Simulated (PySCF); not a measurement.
# C₉H₈O: what the fields show

The calculation's input:

```
{"job": {"kind": "nmr", "xc": "PBE0", "basis": "pcSseg-1", "solvent": "dimethylsulfoxide", "pop": false}, "charge": 0, "multiplicity": 1}
O     -2.282876    -1.776982    -0.267662
C     -1.328721    -1.034344    -0.155706
C     -0.437057    -0.668896    -1.275378
C      0.042396     0.760980    -1.307079
C     -0.199173     1.607029    -0.224943
C     -0.437233     1.027012     1.021165
C      0.552214    -0.297441     1.376716
C      1.465481    -0.621275     0.373247
C      1.032451    -0.564348    -0.951297
C     -0.930216    -0.395570     1.115206
H     -0.698811    -1.119389    -2.225151
H      0.257578     1.186908    -2.276153
H      0.007759     2.661596    -0.302793
H     -0.599270     1.662130     1.879770
H      0.871999    -0.307216     2.408453
H      2.516442    -0.696492     0.598679
H      1.729110    -0.782953    -1.747352
H     -1.562071    -0.640749     1.960276
```

Launched as:

```sh
OMP_NUM_THREADS=1 python ens_run.py task.json out
```

Geometry: GFN2-xTB.

All numbers below come from PBE0/pcSseg-1, SCF density, in a dimethylsulfoxide solvent model, non-relativistic (PySCF).

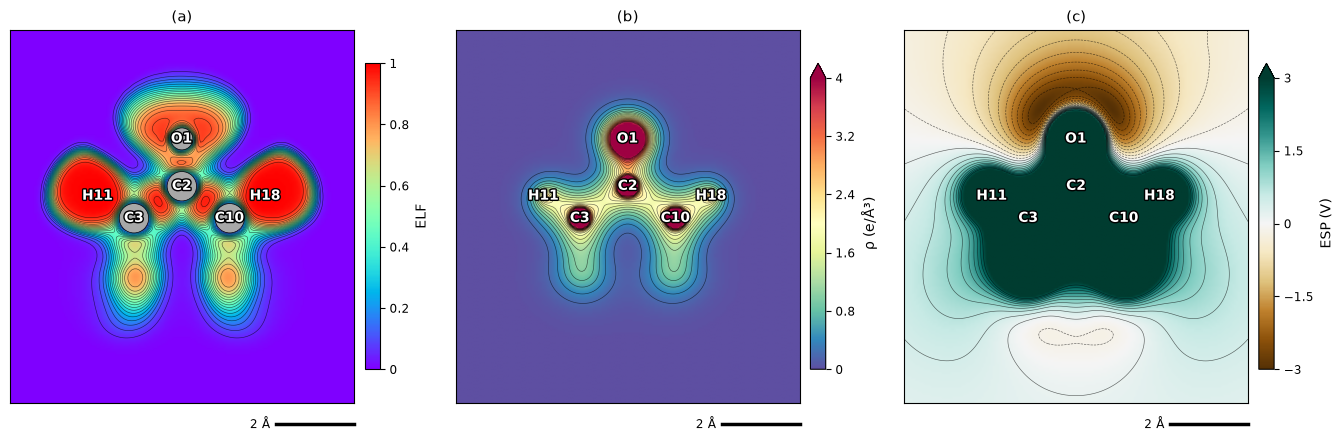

Figure 1. (a) ELF; (b) total electron density; (c) electrostatic potential on the plane of atoms O1, C2 and C3. Grey discs cover the atomic cores in the ELF map.

**What does the map show?**

The plane passes through O, C and H nuclei.
C–O (1.21 Å): ρ is about 3.2 e/Å³ halfway; the ELF peaks at about 0.85 between the atoms (a short, multiple covalent bond).
C–H (1.08 Å): ρ is about 2 e/Å³ halfway; the ELF climbs to about 1 towards the hydrogen, as it does in any bond to H; a covalent bond by its length.
C–C (1.48 Å): the density is about 1.8 e/Å³ at the midpoint; the ELF peaks at about 0.95 between the atoms: localised, covalent bonding.
The ELF also peaks beside O1, away from the bonds: lone-pair regions.
In this plane, outside the dense part of the molecule, the potential is most negative (−3.0 V) near O1.

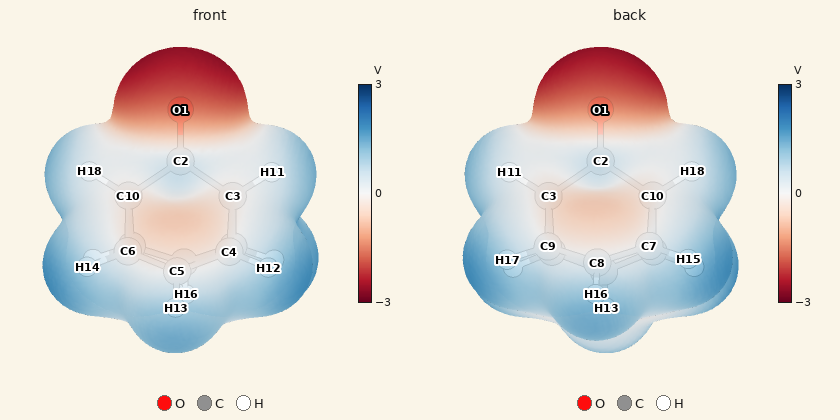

Figure 2. The electrostatic potential painted on the density surface at 0.004 e/bohr³, seen from the front and from behind; the colour scale runs from red (negative) to blue (positive).

**Where is the surface potential most negative and most positive?**

The most negative region (about −2.6 V) lies over O1, the most positive (about +1.8 V) over the C and H atoms. O1 is a likely acceptor of a hydrogen bond.

**What dipole moment does the calculation give?**

Its dipole moment is 5.15 D.

Cost: the PBE0/pcSseg-1 NMR shielding run behind this (18 atoms in its input) took 81 s of wall time on one thread of Arm Neoverse N1, with a peak memory of 1.1 GiB. The host was shared with other jobs.
